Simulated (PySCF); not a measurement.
# C5H8 (cis-1,3-Pentadiene): levels of theory compared

Aim: a comparison of 6 runs (HF/STO-3G, HF/3-21G, B2PLYP/6-31G*, B3LYP/6-31G*, wB97M-V/6-31G*, SCS-MP2/6-31G*) of C5H8 (cis-1,3-Pentadiene). The job is set up through a Python script.

The calculation is run with PySCF 2.14.0.

1 further run of the same task is left out (set aside as unsound or not needed).

## 1. The system as given

C5H8 has 13 atoms, charge 0, and is taken as a singlet. As SMILES, `C=C/C=C\C`. Geometry: relaxed at GFN2-xTB. This is one conformer, not always the lowest.

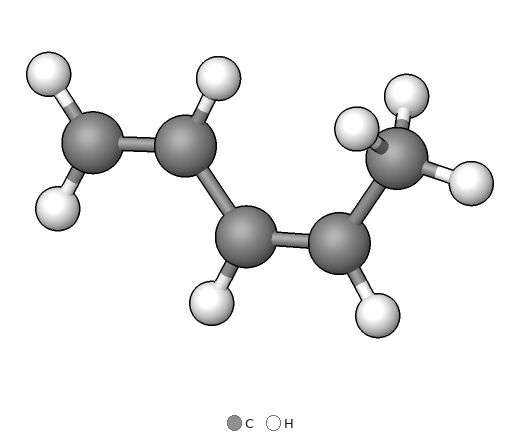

The structure, seen from a chosen angle (carbon grey, hydrogen white).

## 2. The energy at HF/STO-3G (run 1)

job.py reads:

```python
# cis-1,3-Pentadiene
from pyscf import gto, scf

molecule = gto.Mole()
molecule.atom = '''
C       -0.052630       1.206930      -2.120810
C        0.193450       0.555150      -0.988710
C       -0.846290       0.078050      -0.104550
C       -0.643410      -0.576060       1.040590
C        0.694560      -0.930860       1.610250
H       -1.059680       1.417030      -2.443220
H        0.737330       1.555830      -2.763670
H        1.214730       0.360270      -0.691550
H       -1.860250       0.281250      -0.424610
H       -1.501670      -0.885630       1.621460
H        0.582560      -1.475440       2.544040
H        1.282130      -0.033670       1.805000
H        1.259170      -1.552860       0.915790
'''
molecule.charge = 0
molecule.spin = 0
molecule.max_memory = 1860
molecule.verbose = 3
molecule.basis = 'sto-3g'
molecule.build()

mf = scf.RHF(molecule)
mf.conv_tol = 1e-10
mf.kernel()
if not mf.converged:
    mf = mf.newton().run(mf.mo_coeff, mf.mo_occ)

energy = mf.e_tot
print('Final energy', energy)
```

Run with:

```bash
$ OMP_NUM_THREADS=1 python job.py
```

Standard output:

```text
converged SCF energy = -191.600582416589
Final energy -191.60058241658913
```

Wall time 1.5 s (1 thread of Intel Xeon at 2.70GHz, shared host); peak memory 0.1 GiB.

## 3. The energy at HF/3-21G (run 2)

calc.py reads:

```python
from pyscf import gto

mol = gto.M(
    atom='''
C     -0.099456     2.280767    -4.007750
C      0.365568     1.049081    -1.868391
C     -1.599256     0.147493    -0.197571
C     -1.215869    -1.088596     1.966430
C      1.312528    -1.759070     3.042931
H     -2.002505     2.677799    -4.617017
H      1.393352     2.940093    -5.222579
H      2.295507     0.680812    -1.306840
H     -3.515363     0.531485    -0.802397
H     -2.837745    -1.673598     3.064115
H      1.100879    -2.788178     4.807539
H      2.422875    -0.063627     3.410956
H      2.379486    -2.934480     1.730592
''',
    charge=0,
    max_memory=1860,
    basis='3-21g',
    unit='bohr',
    spin=0,
    verbose=4,
)

mf = mol.RHF()
mf.conv_tol = 1e-10
mf.kernel()
if not mf.converged:
    mf = mf.newton().run(mf.mo_coeff, mf.mo_occ)

e_final = mf.e_tot
print('E(%s) = %.9f' % ('HF', e_final))
```

Run with:

```bash
$ OMP_NUM_THREADS=1 python calc.py
```

Standard output:

```text
PySCF version 2.14.0

[... 69 lines left out ...]
converged SCF energy = -192.87783038615
E(HF) = -192.877830386
```

It took 1.4 s on 1 thread of Intel Xeon at 2.70GHz, shared host; peak memory 0.13 GiB.

Run 3 isn't shown in full; the table further down has it.

## 4. The energy at B3LYP/6-31G(d) (spherical functions) (run 4)

calc.py: that of step 3 with these lines changed.

```diff
@@ -1,2 +1,2 @@
-from pyscf import gto
+from pyscf import gto, dft
 
@@ -18,12 +18,12 @@
 ''',
+    basis='6-31g*',
+    unit='bohr',
+    verbose=3,
     charge=0,
     max_memory=1860,
-    basis='3-21g',
-    unit='bohr',
-    spin=0,
-    verbose=4,
 )
 
-mf = mol.RHF()
+mf = dft.RKS(mol, xc='b3lyp')
 mf.conv_tol = 1e-10
+mf.grids.level = 5
 mf.kernel()
@@ -32,3 +32,3 @@
 
-e_final = mf.e_tot
-print('E(%s) = %.9f' % ('HF', e_final))
+energy = mf.e_tot
+print(f'total energy: {energy:.8f} hartree')
```

Run with:

```bash
$ OMP_NUM_THREADS=1 python calc.py
```

Standard output:

```text
converged SCF energy = -195.302941288946
total energy: -195.30294129 hartree
```

Wall time 34 s (1 thread of Intel Xeon at 2.70GHz, shared host); peak memory 0.44 GiB.

Run 5 isn't shown in full; the table further down has it.

## 5. A single-point energy at SCS-MP2/6-31G(d) (spherical functions) (run 6)

calc.py reads:

```python
# cis-1,3-Pentadiene
from pyscf import gto, mp

mol = gto.M(
    atom='''
C       -0.052630       1.206930      -2.120810
C        0.193450       0.555150      -0.988710
C       -0.846290       0.078050      -0.104550
C       -0.643410      -0.576060       1.040590
C        0.694560      -0.930860       1.610250
H       -1.059680       1.417030      -2.443220
H        0.737330       1.555830      -2.763670
H        1.214730       0.360270      -0.691550
H       -1.860250       0.281250      -0.424610
H       -1.501670      -0.885630       1.621460
H        0.582560      -1.475440       2.544040
H        1.282130      -0.033670       1.805000
H        1.259170      -1.552860       0.915790
''',
    max_memory=1860,
    basis='6-31g*',
    charge=0,
    verbose=3,
)

myscf = mol.RHF()
myscf.conv_tol = 1e-10
myscf.kernel()
if not myscf.converged:
    myscf = myscf.newton().run(myscf.mo_coeff, myscf.mo_occ)

pt = mp.MP2(myscf, frozen=5).run()
etot = myscf.e_tot + 1.2 * pt.e_corr_os + pt.e_corr_ss / 3
print('E(%s) = %.9f' % ('SCS-MP2', etot))
```

Run with:

```bash
$ OMP_NUM_THREADS=1 python calc.py
```

Standard output:

```text
converged SCF energy = -193.953219772681
E(RMP2) = -194.581990796329  E_corr = -0.628771023647476
E(SCS-RMP2) = -194.576255053855  E_corr = -0.623035281173255
E(SCS-MP2) = -194.576255054
```

It took 4.2 s on 1 thread of Intel Xeon at 2.70GHz, shared host; peak memory 0.2 GiB.

## 6. Overview of the runs

| run | level | frozen core orbitals | integration grid | energy (Eh) | dipole moment (D) of the reference | HOMO energy (eV) | LUMO energy (eV) | wall time |
| --- | --- | --- | --- | --- | --- | --- | --- | --- |
| 1 | HF/STO-3G | – | – | -191.600582 | 0.31 | -6.90 | 6.67 | 1.5 s |
| 2 | HF/3-21G | – | – | -192.877830 | 0.39 | -8.41 | 3.45 | 1.4 s |
| 3 | B2PLYP/6-31G* (spherical functions) | 5 | 5 | -195.050135 | 0.40 | -6.93 | 1.12 | 30 s |
| 4 | B3LYP/6-31G* (spherical functions) | – | 5 | -195.302941 | 0.43 | -5.94 | -0.50 | 34 s |
| 5 | wB97M-V/6-31G* (spherical functions) | – | 5 | -195.186011 | 0.41 | -8.27 | 1.80 | 3.1 min |
| 6 | SCS-MP2/6-31G* (spherical functions) | 5 | – | -194.576255 | 0.38 | -8.33 | 3.49 | 4.2 s |

## 7. Results

| quantity | value |
| --- | --- |
| run 6: total energy | -194.57626 Eh |
| run 6: dipole moment (Hartree–Fock density) | 0.38 D |
| run 6: HOMO energy (Hartree–Fock orbitals) | -8.33 eV |
| run 6: LUMO energy (Hartree–Fock orbitals) | 3.49 eV |
| run 6: HOMO–LUMO gap (Hartree–Fock orbitals) | 11.83 eV |
| run 6: correlation energy (5 core orbitals frozen) | -623.0 mEh |

Over runs 1, 2, 3, 4, 5 the dipole moment (its size) runs from 0.31 D (HF/STO-3G) to 0.43 D (B3LYP/6-31G*). The two ends differ in method and basis. Over runs 1, 2, 3, 4, 5 the HOMO–LUMO gap runs from 5.44 eV (B3LYP/6-31G*) to 13.57 eV (HF/STO-3G). Totals of different functionals can't be ranked against each other. In run 1 the basis is minimal, so the values are rough. All runs together took 4.3 min, the longest 3.1 min.
